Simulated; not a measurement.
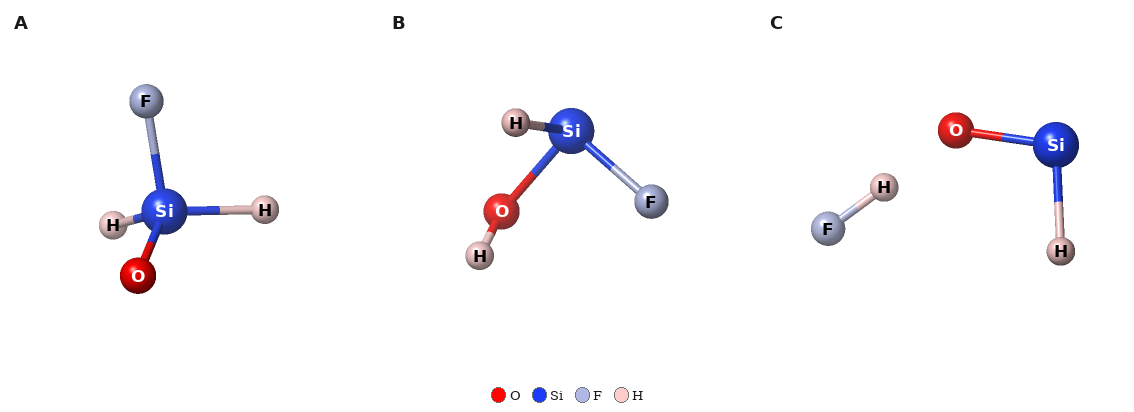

3 stationary structures of one formula. Charge −1, singlet. Geometries: PBE0-D4/def2-TZVPD. Electronic energies: RHF-CCSD(T) (frozen core)/def2-TZVPPD, without zero-point energy. No frequency run is at hand to confirm each as a minimum.

Which is lowest in energy, and by how much?

Answer. A is lowest (Cs); B lies 25.9 kcal/mol above it (C1), C lies 50.4 kcal/mol above it (Cs).

Time and hardware: 3 timed runs behind this (CCSD(T)/def2-TZVPPD; inputs of 5 atoms) needed 23 to 25 s of wall time each, on 2 threads of Arm Neoverse V1. The hosts were shared, and the program was a development build.
